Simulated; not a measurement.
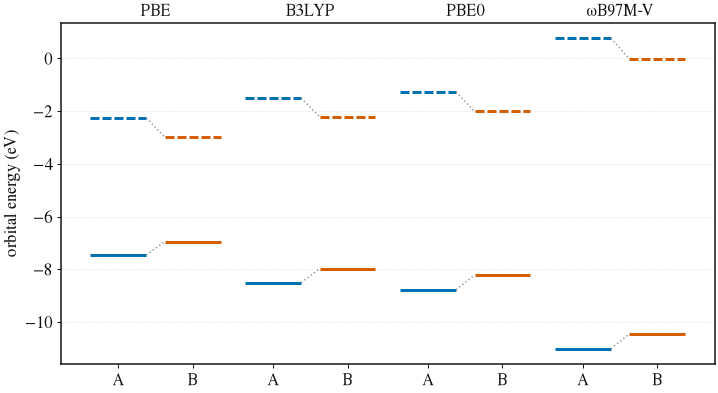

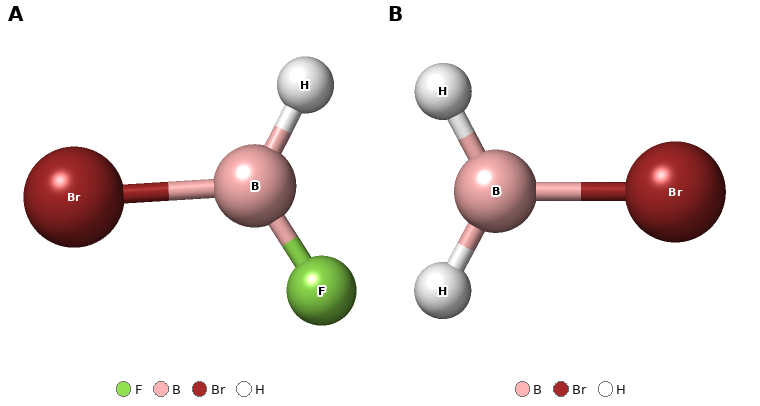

One change: A, BHBrF (SMILES FBBr), becomes B, BH₂Br (SMILES BBr). F on B is replaced by H. HOMO (solid) and LUMO (dashed) computed in def2-TZVPP at PBE0-D4/def2-TZVP geometries, both minima by their frequencies, gas phase. Empty levels above zero depend strongly on the basis.

What does the change do to HOMO and LUMO?

PBE: the HOMO rises by 0.51 eV, the LUMO falls by 0.73 eV, and the separation goes from 5.20 to 3.96 eV. B3LYP: the HOMO rises by 0.53 eV, the LUMO falls by 0.71 eV, and the separation goes from 7.00 to 5.77 eV. PBE0: the HOMO rises by 0.56 eV, the LUMO falls by 0.74 eV, and the separation goes from 7.50 to 6.21 eV. ωB97M-V: the HOMO rises by 0.57 eV, the LUMO falls by 0.78 eV, and the separation goes from 11.79 to 10.44 eV.

Do the functionals agree on the effect?

They agree on the direction for both levels; the HOMO shift lies between 0.51 and 0.57 eV and the LUMO shift between −0.78 and −0.71 eV, while the separations themselves differ by up to 6.6 eV between functionals.
